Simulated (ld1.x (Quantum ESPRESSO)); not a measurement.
# Pseudopotential generation for tellurium: TM, PBE

Aim: build the potential from the settings below, then test how well it stands in for the atom: other configurations, scattering, ghost states and the plane-wave cutoff that it needs.

The numbers are computed with ld1.x (Quantum ESPRESSO) 7.5 (PBE, scalar-relativistic, spin-unpolarised reference atom).

**1. The atom and the settings**

The settings as typed:

```json
{"element": "tellurium (Te, Z = 52)", "type": "norm-conserving Troullier–Martins (Kleinman–Bylander form)", "frozen core": "[Kr]", "valence charge": "16", "reference configuration": "4d10 5s2 5p4", "partial waves": "5s (bound): rc 1.95 bohr; 5p (bound): rc 1.70 bohr; 4d (bound): rc 1.55 bohr", "local potential": "the d channel", "core correction": "Bessel-smoothed model core inside 1.45 bohr"}
```

**2. Generating the potential**

Contents of Te.in:

```
 &input
   title='Te', zed=52., rel=1, dft='PBE', iswitch=3,
   config='[Kr] 4d10 5s2 5p4',
   nld=3, rlderiv=2.15, eminld=-5.0, emaxld=5.0, deld=0.02
 /
 &inputp
   pseudotype=2, tm=.true., lloc=2,
   nlcc=.true., new_core_ps=.true., rcore=1.45,
   file_pseudopw='Te.UPF', file_wfcaegen='ae.wfc', file_wfcncgen='nc.wfc', file_beta='beta', file_chi='chi'
 /
3
5S  1  0   2.00   0.00  1.95  1.95  0.0
5P  2  1   4.00   0.00  1.70  1.70  0.0
4D  3  2  10.00   0.00  1.55  1.55  0.0
 &test
   configts(1)='4d10 5s2 5p4'
 /
```

The run is started by

```bash
$ ld1.x < Te.in > Te.out
```

What the program wrote to Te.out (without the banner and most projector matrices):

```text
     Program LD1 v.7.5
     --------------------------- All-electron run ----------------------------

     Te
     scalar relativistic calculation

     atomic number is 52.00
     dft =PBE   lsd =0 sic =0 latt =0  beta=0.20 tr2=1.0E-14
     Exchange-correlation= PBE
                           (   1   4   3   4   0   0   0)
     mesh =1245 r(mesh) =  99.36066 a.u. xmin = -7.00 dx = 0.01250
     1 Ry =  13.60569312 eV, c = 137.03599908

     n l     nl                  e(Ry)          e(Ha)          e(eV)
     1 0     1S 1( 2.00)     -2324.7109     -1162.3555    -31629.3034
     2 0     2S 1( 2.00)      -356.4935      -178.2468     -4850.3414
     2 1     2P 1( 6.00)      -320.0125      -160.0062     -4353.9918
     3 0     3S 1( 2.00)       -70.9437       -35.4718      -965.2379
     3 1     3P 1( 6.00)       -59.0864       -29.5432      -803.9118
     4 0     4S 1( 2.00)       -12.0823        -6.0411      -164.3877
     4 1     4P 1( 6.00)        -8.4089        -4.2045      -114.4091
     3 2     3D 1(10.00)       -41.1631       -20.5816      -560.0531
     4 2     4D 1(10.00)        -3.0615        -1.5307       -41.6533
     5 0     5S 1( 2.00)        -1.1104        -0.5552       -15.1083
     5 1     5P 1( 4.00)        -0.4375        -0.2188        -5.9531

     final scf error:  2.9E-15 reached in  25 iterations

     Etot =  -13588.969734 Ry,   -6794.484867 Ha, -184887.352059 eV

     Ekin =   14238.138353 Ry,    7119.069177 Ha,  193719.741078 eV
     Encl =  -32872.472217 Ry,  -16436.236108 Ha, -447252.769178 eV
     Eh   =    5396.402958 Ry,    2698.201479 Ha,   73421.802621 eV
     Exc  =    -351.038829 Ry,    -175.519414 Ha,   -4776.126579 eV

     normalization and overlap integrals

     s(1S/1S) =  1.000000  <r> =   0.0278  <r2> =    0.0010  r(max) =   0.0178
     s(2S/2S) =  1.000000  <r> =   0.1198  <r2> =    0.0169  r(max) =   0.1014
     s(2P/2P) =  1.000000  <r> =   0.1048  <r2> =    0.0134  r(max) =   0.0810
     s(3S/3S) =  1.000000  <r> =   0.3221  <r2> =    0.1186  r(max) =   0.2934
     s(3P/3P) =  1.000000  <r> =   0.3202  <r2> =    0.1189  r(max) =   0.2861
     s(4S/4S) =  1.000000  <r> =   0.7646  <r2> =    0.6608  r(max) =   0.7038
     s(4P/4P) =  1.000000  <r> =   0.8211  <r2> =    0.7688  r(max) =   0.7399
     s(3D/3D) =  1.000000  <r> =   0.2968  <r2> =    0.1043  r(max) =   0.2372
     s(4D/4D) =  1.000000  <r> =   0.9718  <r2> =    1.1108  r(max) =   0.8076
     s(5S/5S) =  1.000000  <r> =   2.0856  <r2> =    4.9430  r(max) =   1.7972
     s(5P/5P) =  1.000000  <r> =   2.6718  <r2> =    8.2888  r(max) =   2.1679

     ------------------------ End of All-electron run ------------------------

     --------------------- Generating NC pseudopotential ---------------------

      Generating local pot.: lloc=2, matching radius rcloc =   1.5500

      Computing core charge for nlcc:

       r > 1.45 : true rho core
      Core charge pseudized with two Bessel functions
      Integrated core pseudo-charge :   6.62

      Wfc   5S  rcut= 1.962  Using Troullier-Martins method

      Wfc   5P  rcut= 1.688  Using Troullier-Martins method

     ------------------- End of pseudopotential generation -------------------

     [... the all-electron block is printed once more ...]


     Computing logarithmic derivative in   2.15443
     Computing logarithmic derivative in   2.15443
     Computing the partial wave expansion
     R is outside the sphere for l=    0 j= 0.00
     R is outside the sphere for l=    1 j= 0.00
       no projector for channel:   2

     ---------------------- Testing the pseudopotential ----------------------

     Te
     scalar relativistic calculation

     atomic number is 52.00   valence charge is 16.00
     dft =PBE   lsd =0 sic =0 latt =0  beta=0.20 tr2=1.0E-14
     mesh =1245 r(mesh) =  99.36066 xmin = -7.00 dx = 0.01250

     n l     nl             e AE (Ry)        e PS (Ry)    De AE-PS (Ry)
     3 2     4D   1(10.00)       -3.06146       -3.06147        0.00001
     1 0     5S   1( 2.00)       -1.11044       -1.11044        0.00001
     2 1     5P   1( 4.00)       -0.43754       -0.43754       -0.00001

     eps = 1.1E-15  iter = 20

     Etot =  -13588.969734 Ry,   -6794.484867 Ha, -184887.352059 eV
     Etotps =  -200.924140 Ry,    -100.462070 Ha,   -2733.712196 eV

     Ekin =     125.684827 Ry,      62.842413 Ha,    1710.029180 eV
     Encl =    -454.992729 Ry,    -227.496364 Ha,   -6190.491438 eV
     Ehrt =     159.415386 Ry,      79.707693 Ha,    2168.956822 eV
     Ecxc =     -36.242108 Ry,     -18.121054 Ha,    -493.098994 eV
     (Ecc =     -10.811772 Ry,      -5.405886 Ha,    -147.101656 eV)
     Epseu=       5.210483 Ry,       2.605242 Ha,      70.892235 eV

     ---------------------- End of pseudopotential test ----------------------
```

Wall time 1.3 s (1 thread of Neoverse-V2, shared host). (Generation and the later configuration tests together.)

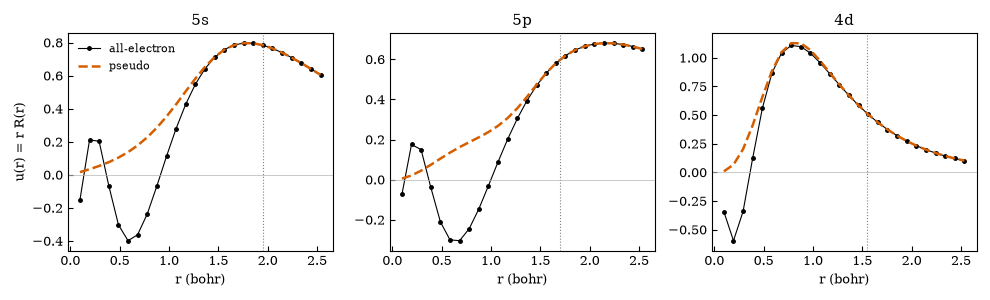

All-electron and pseudo partial waves (5s, 5p, 4d), with the matching radii dotted. The curves join 26 sampled radii, too few to resolve the innermost nodes.

**3. Configuration tests**

Contents of Te.test.in:

```
 &input
   title='Te', zed=52., rel=1, dft='PBE', iswitch=2,
   config='[Kr] 4d10 5s2 5p4'
 /
 &test
   file_pseudo='Te.UPF', nconf=8,
   configts(1)='4d10 5s2 5p4',
   configts(2)='4d10 5s2 5p3',
   configts(3)='4d10 5s2 5p2',
   configts(4)='4d10 5s2 5p1',
   configts(5)='4d10 5s0 5p6',
   configts(6)='4d10 5s1 5p5',
   configts(7)='4d10 5s1 5p4',
   configts(8)='4d9 5s2 5p4'
 /
```

The run is started by

```bash
$ ld1.x < Te.test.in > Te.test.out
```

Te.test.out, the pseudopotential blocks:

```text
     ---------------------- Testing the pseudopotential ----------------------

     Te
     scalar relativistic calculation

     atomic number is 52.00   valence charge is 16.00
     dft =PBE   lsd =0 sic =0 latt =0  beta=0.20 tr2=1.0E-14
     mesh =1245 r(mesh) =  99.36066 xmin = -7.00 dx = 0.01250

     n l     nl             e AE (Ry)        e PS (Ry)    De AE-PS (Ry)
     3 2     4D   1(10.00)       -3.06146       -3.06147        0.00001
     1 0     5S   1( 2.00)       -1.11044       -1.11044        0.00001
     2 1     5P   1( 4.00)       -0.43754       -0.43754       -0.00001

     eps = 6.6E-15  iter = 17

     Etot =  -13588.969734 Ry,   -6794.484867 Ha, -184887.352059 eV
     Etotps =  -200.924142 Ry,    -100.462071 Ha,   -2733.712214 eV

     Ekin =     125.684825 Ry,      62.842412 Ha,    1710.029159 eV
     Encl =    -454.992731 Ry,    -227.496366 Ha,   -6190.491475 eV
     Ehrt =     159.415389 Ry,      79.707694 Ha,    2168.956855 eV
     Ecxc =     -36.242108 Ry,     -18.121054 Ha,    -493.098998 eV
     (Ecc =     -10.811772 Ry,      -5.405886 Ha,    -147.101656 eV)
     Epseu=       5.210484 Ry,       2.605242 Ha,      70.892244 eV

     ---------------------- End of pseudopotential test ----------------------

     ---------------------- Testing the pseudopotential ----------------------

     Te
     scalar relativistic calculation

     atomic number is 52.00   valence charge is 16.00
     dft =PBE   lsd =0 sic =0 latt =0  beta=0.20 tr2=1.0E-14
     mesh =1245 r(mesh) =  99.36066 xmin = -7.00 dx = 0.01250

     n l     nl             e AE (Ry)        e PS (Ry)    De AE-PS (Ry)
     3 2     4D   1(10.00)       -3.72467       -3.72375       -0.00092
     1 0     5S   1( 2.00)       -1.72300       -1.72313        0.00013
     2 1     5P   1( 3.00)       -1.00564       -1.00569        0.00005

     eps = 6.8E-15  iter = 32

     Etot =  -13588.254684 Ry,   -6794.127342 Ha, -184877.623306 eV
     Etotps =  -200.208885 Ry,    -100.104443 Ha,   -2723.980653 eV
     dEtot_ae =       0.715050 Ry
     dEtot_ps =       0.715257 Ry,   Delta E=      -0.000206 Ry

     Ekin =     125.437891 Ry,      62.718945 Ha,    1706.669450 eV
     Encl =    -444.370815 Ry,    -222.185407 Ha,   -6045.972936 eV
     Ehrt =     149.422034 Ry,      74.711017 Ha,    2032.990336 eV
     Ecxc =     -35.721580 Ry,     -17.860790 Ha,    -486.016856 eV
     (Ecc =     -10.811772 Ry,      -5.405886 Ha,    -147.101656 eV)
     Epseu=       5.023585 Ry,       2.511792 Ha,      68.349353 eV

     ---------------------- End of pseudopotential test ----------------------

     ---------------------- Testing the pseudopotential ----------------------

     Te
     scalar relativistic calculation

     atomic number is 52.00   valence charge is 16.00
     dft =PBE   lsd =0 sic =0 latt =0  beta=0.20 tr2=1.0E-14
     mesh =1245 r(mesh) =  99.36066 xmin = -7.00 dx = 0.01250

     n l     nl             e AE (Ry)        e PS (Ry)    De AE-PS (Ry)
     3 2     4D   1(10.00)       -4.48250       -4.47847       -0.00402
     1 0     5S   1( 2.00)       -2.40445       -2.40458        0.00014
     2 1     5P   1( 2.00)       -1.63930       -1.63918       -0.00012

     eps = 7.6E-15  iter = 17

     Etot =  -13586.937253 Ry,   -6793.468626 Ha, -184859.698745 eV
     Etotps =  -198.891111 Ry,     -99.445556 Ha,   -2706.051427 eV
     dEtot_ae =       2.032481 Ry
     dEtot_ps =       2.033030 Ry,   Delta E=      -0.000549 Ry

     Ekin =     125.092255 Ry,      62.546127 Ha,    1701.966829 eV
     Encl =    -432.269357 Ry,    -216.134678 Ha,   -5881.324218 eV
     Ehrt =     138.747025 Ry,      69.373512 Ha,    1887.749442 eV
     Ecxc =     -35.131067 Ry,     -17.565533 Ha,    -477.982510 eV
     (Ecc =     -10.811772 Ry,      -5.405886 Ha,    -147.101656 eV)
     Epseu=       4.670033 Ry,       2.335016 Ha,      63.539031 eV

     ---------------------- End of pseudopotential test ----------------------

     ---------------------- Testing the pseudopotential ----------------------

     Te
     scalar relativistic calculation

     atomic number is 52.00   valence charge is 16.00
     dft =PBE   lsd =0 sic =0 latt =0  beta=0.20 tr2=1.0E-14
     mesh =1245 r(mesh) =  99.36066 xmin = -7.00 dx = 0.01250

     n l     nl             e AE (Ry)        e PS (Ry)    De AE-PS (Ry)
     3 2     4D   1(10.00)       -5.31680       -5.30652       -0.01027  !
     1 0     5S   1( 2.00)       -3.13782       -3.13766       -0.00016
     2 1     5P   1( 1.00)       -2.32305       -2.32221       -0.00084

     eps = 1.9E-15  iter = 14

     Etot =  -13584.960316 Ry,   -6792.480158 Ha, -184832.801151 eV
     Etotps =  -196.914068 Ry,     -98.457034 Ha,   -2679.152375 eV
     dEtot_ae =       4.009418 Ry
     dEtot_ps =       4.010074 Ry,   Delta E=      -0.000656 Ry

     Ekin =     124.669948 Ry,      62.334974 Ha,    1696.221053 eV
     Encl =    -419.001915 Ry,    -209.500958 Ha,   -5700.811479 eV
     Ehrt =     127.781883 Ry,      63.890942 Ha,    1738.561092 eV
     Ecxc =     -34.501779 Ry,     -17.250889 Ha,    -469.420614 eV
     (Ecc =     -10.811772 Ry,      -5.405886 Ha,    -147.101656 eV)
     Epseu=       4.137795 Ry,       2.068898 Ha,      56.297573 eV

     ---------------------- End of pseudopotential test ----------------------

     ---------------------- Testing the pseudopotential ----------------------

     Te
     scalar relativistic calculation

     atomic number is 52.00   valence charge is 16.00
     dft =PBE   lsd =0 sic =0 latt =0  beta=0.20 tr2=1.0E-14
     mesh =1245 r(mesh) =  99.36066 xmin = -7.00 dx = 0.01250

     n l     nl             e AE (Ry)        e PS (Ry)    De AE-PS (Ry)
     3 2     4D   1(10.00)       -3.25492       -3.25701        0.00209
     1 0     5S   1( 0.00)       -1.21726       -1.21835        0.00109
     2 1     5P   1( 6.00)       -0.51619       -0.51644        0.00025

     eps = 9.1E-15  iter = 31

     Etot =  -13587.595200 Ry,   -6793.797600 Ha, -184868.650577 eV
     Etotps =  -199.548771 Ry,     -99.774386 Ha,   -2714.999347 eV
     dEtot_ae =       1.374534 Ry
     dEtot_ps =       1.375370 Ry,   Delta E=      -0.000837 Ry

     Ekin =     126.992489 Ry,      63.496245 Ha,    1727.820838 eV
     Encl =    -451.874873 Ry,    -225.937437 Ha,   -6148.070853 eV
     Ehrt =     156.898044 Ry,      78.449022 Ha,    2134.706642 eV
     Ecxc =     -36.029161 Ry,     -18.014580 Ha,    -490.201703 eV
     (Ecc =     -10.811772 Ry,      -5.405886 Ha,    -147.101656 eV)
     Epseu=       4.464729 Ry,       2.232364 Ha,      60.745729 eV

     ---------------------- End of pseudopotential test ----------------------

     ---------------------- Testing the pseudopotential ----------------------

     Te
     scalar relativistic calculation

     atomic number is 52.00   valence charge is 16.00
     dft =PBE   lsd =0 sic =0 latt =0  beta=0.20 tr2=1.0E-14
     mesh =1245 r(mesh) =  99.36066 xmin = -7.00 dx = 0.01250

     n l     nl             e AE (Ry)        e PS (Ry)    De AE-PS (Ry)
     3 2     4D   1(10.00)       -3.16026       -3.16076        0.00050
     1 0     5S   1( 1.00)       -1.16552       -1.16594        0.00042
     2 1     5P   1( 5.00)       -0.47804       -0.47811        0.00007

     eps = 6.0E-15  iter = 29

     Etot =  -13588.289507 Ry,   -6794.144754 Ha, -184878.097105 eV
     Etotps =  -200.243700 Ry,    -100.121850 Ha,   -2724.454335 eV
     dEtot_ae =       0.680227 Ry
     dEtot_ps =       0.680442 Ry,   Delta E=      -0.000215 Ry

     Ekin =     126.324516 Ry,      63.162258 Ha,    1718.732599 eV
     Encl =    -453.416638 Ry,    -226.708319 Ha,   -6169.047633 eV
     Ehrt =     158.125593 Ry,      79.062796 Ha,    2151.408289 eV
     Ecxc =     -36.132048 Ry,     -18.066024 Ha,    -491.601558 eV
     (Ecc =     -10.811772 Ry,      -5.405886 Ha,    -147.101656 eV)
     Epseu=       4.854877 Ry,       2.427439 Ha,      66.053969 eV

     ---------------------- End of pseudopotential test ----------------------

     ---------------------- Testing the pseudopotential ----------------------

     Te
     scalar relativistic calculation

     atomic number is 52.00   valence charge is 16.00
     dft =PBE   lsd =0 sic =0 latt =0  beta=0.20 tr2=1.0E-14
     mesh =1245 r(mesh) =  99.36066 xmin = -7.00 dx = 0.01250

     n l     nl             e AE (Ry)        e PS (Ry)    De AE-PS (Ry)
     3 2     4D   1(10.00)       -3.82493       -3.82505        0.00012
     1 0     5S   1( 1.00)       -1.78038       -1.78113        0.00076
     2 1     5P   1( 4.00)       -1.05093       -1.05116        0.00023

     eps = 4.9E-15  iter = 27

     Etot =  -13587.531278 Ry,   -6793.765639 Ha, -184867.780870 eV
     Etotps =  -199.485135 Ry,     -99.742567 Ha,   -2714.133525 eV
     dEtot_ae =       1.438456 Ry
     dEtot_ps =       1.439007 Ry,   Delta E=      -0.000551 Ry

     Ekin =     126.102980 Ry,      63.051490 Ha,    1715.718450 eV
     Encl =    -442.756416 Ry,    -221.378208 Ha,   -6024.007925 eV
     Ehrt =     148.129648 Ry,      74.064824 Ha,    2015.406528 eV
     Ecxc =     -35.601905 Ry,     -17.800952 Ha,    -484.388593 eV
     (Ecc =     -10.811772 Ry,      -5.405886 Ha,    -147.101656 eV)
     Epseu=       4.640559 Ry,       2.320279 Ha,      63.138015 eV

     ---------------------- End of pseudopotential test ----------------------

     ---------------------- Testing the pseudopotential ----------------------

     Te
     scalar relativistic calculation

     atomic number is 52.00   valence charge is 16.00
     dft =PBE   lsd =0 sic =0 latt =0  beta=0.20 tr2=1.0E-14
     mesh =1245 r(mesh) =  99.36066 xmin = -7.00 dx = 0.01250

     n l     nl             e AE (Ry)        e PS (Ry)    De AE-PS (Ry)
     3 2     4D   1( 9.00)       -4.20658       -4.25588        0.04930  !
     1 0     5S   1( 2.00)       -1.88482       -1.88517        0.00035
     2 1     5P   1( 4.00)       -1.11336       -1.11074       -0.00263

     eps = 6.5E-15  iter = 31

     Etot =  -13585.349634 Ry,   -6792.674817 Ha, -184838.098092 eV
     Etotps =  -197.278683 Ry,     -98.639342 Ha,   -2684.113223 eV
     dEtot_ae =       3.620100 Ry
     dEtot_ps =       3.645459 Ry,   Delta E=      -0.025359 Ry

     Ekin =     118.707042 Ry,      59.353521 Ha,    1615.091588 eV
     Encl =    -431.303100 Ry,    -215.651550 Ha,   -5868.177617 eV
     Ehrt =     143.559336 Ry,      71.779668 Ha,    1953.224271 eV
     Ecxc =     -34.757168 Ry,     -17.378584 Ha,    -472.895357 eV
     (Ecc =     -10.811772 Ry,      -5.405886 Ha,    -147.101656 eV)
     Epseu=       6.515206 Ry,       3.257603 Ha,      88.643893 eV

     ---------------------- End of pseudopotential test ----------------------
```

Excitation and ionisation energies from 4d10 5s2 5p4, with the error of the potential.

```tsv
valence configuration	charge	ΔE all-electron (eV)	error AE − PS (meV)
4d10 5s2 5p3	+1	9.729	-2.8
4d10 5s2 5p2	+2	27.653	-7.5
4d10 5s2 5p1	+3	54.551	-8.9
4d10 5s0 5p6	0	18.701	-11
4d10 5s1 5p5	0	9.255	-2.9
4d10 5s1 5p4	+1	19.571	-7.5
4d9 5s2 5p4	+1	49.254	-345
```

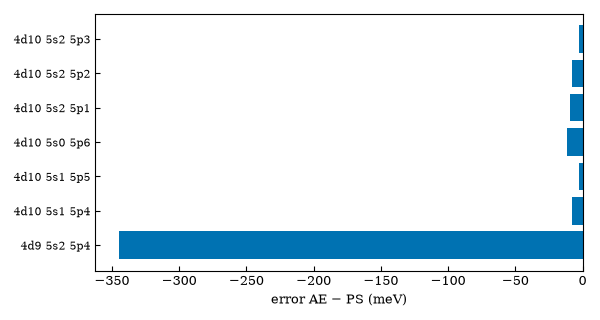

Error of the potential in each test configuration.

**4. Logarithmic derivatives**

Taken from the files of the generation run. The phase is arctan(r·u′/u) with u = r·R, unwrapped, with energies in Ry. A pole is an energy at which the radial function vanishes at the test radius. The pseudo phase is shifted by a multiple of π to meet the all-electron one at the reference energy. Levels narrower than the energy grid can be missing from the poles. The last column is the largest difference on the grid between −1 and +1 Ry.

| channel | radius (bohr) | reference (Ry) | poles AE | poles PS | window around the reference with phases within 0.05 rad (Ry) | largest difference near zero (rad) |
| --- | --- | --- | --- | --- | --- | --- |
| s | 2.15 | -1.11 | 1.48 | 1.32 | below 3.0 | 0.011 |
| p | 2.15 | -0.44 | 3.22 | -3.70, 3.19 | above -3.5 | 0.002 |
| d | 2.15 | -3.06 | -2.92 | -2.92 | below 1.2 | 0.034 |

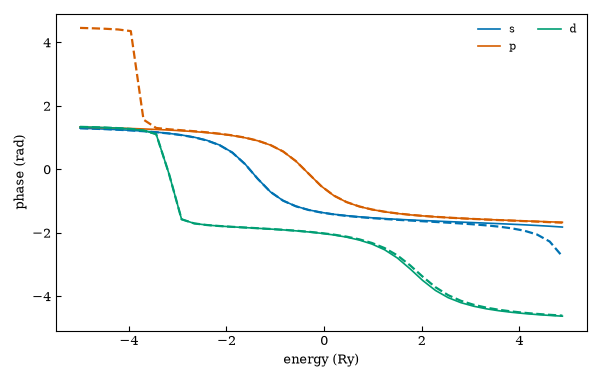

All-electron (solid) and pseudo (dashed) phases against energy.

**5. Cutoff and ghost test in a Bessel basis**

This step uses the generator's waves and projectors in a separate script. Basis: spherical Bessel functions vanishing at 20 bohr, q² up to the cutoff; potential fixed at the reference.

All-electron valence levels (Ry): 5s -1.1104, 5p -0.4375, 4d -3.0615. The lowest levels of each channel (Ry) by cutoff; the last column sums, over occupied levels, occupation times the distance from the level at 400 Ry. A positive value at high cutoff is not a bound level.

```
cutoff (Ry)      s #1     s #2     p #1     p #2     d #1    f #1  Σ f·Δε (mRy)
          8   -1.3574  -0.9360  -0.4197   0.0260  -0.1068  0.1128       29967.4
         21  -10.1551  -1.1032  -0.4542   0.0248  -1.2427  0.1128       18268.5
         40  -13.7116  -1.1102  -2.9117  -0.4364  -2.6053  0.1128        4566.5
         70  -14.0318  -1.1104  -3.7015  -0.4373  -3.0471  0.1128         144.4
         90  -14.0325  -1.1104  -3.7219  -0.4374  -3.0608  0.1128           6.8
        110  -14.0341  -1.1104  -3.7233  -0.4375  -3.0612  0.1128           3.1
        160  -14.0355  -1.1104  -3.7255  -0.4375  -3.0614  0.1128           0.4
        200  -14.0355  -1.1104  -3.7256  -0.4375  -3.0615  0.1128           0.0
        400  -14.0355  -1.1104  -3.7256  -0.4375  -3.0615  0.1128           0.0
```

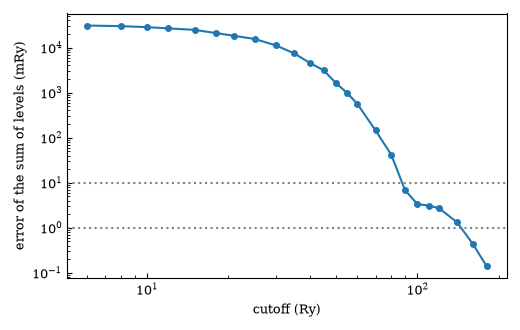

Occupation-weighted error of the valence levels against the cutoff; the dotted lines mark 10 and 1 mRy.

The sum stays within 10 mRy from 90 Ry and within 1 mRy from 160 Ry. The sum leaves out empty levels, which can need more. Ghost test: ghost states, bound below the all-electron valence or empty levels of the same l: s at -191.0 eV, p at -50.7 eV.

**6. Outcome**

| quantity | value |
| --- | --- |
| cutoffs for 10 and 1 mRy, occupied levels | 90 Ry and 160 Ry |
| bound ghosts | s at -190.96 eV, p at -50.69 eV |
| largest test error (AE − PS) | -345 meV, for 4d9 5s2 5p4 |
| largest phase difference near zero energy, channels read | 0.034 rad |

What this shows: It has a bound ghost (s, p), a state that the atom doesn't have, and that rules the file out. The worst unpolarised test, 4d9 5s2 5p4, is off by 345 meV on 49.3 eV; by total energies transferability rates as poor. That test lies far up in energy; among those under 40 eV, nearer to bonding, the largest error is 11 meV. By its cutoff, 90 Ry for the looser tolerance, it is hard. The slowest occupied level is 4d: taken alone it needs 90 Ry to come within 1 mRy, against 45 Ry for 5p. Of the channels read, d scatters worst near zero energy, by up to 0.03 rad. The pseudo curves have a pole with no partner nearby in the atom's: p at -3.70 Ry. All of this concerns the isolated atom, not yet a solid.
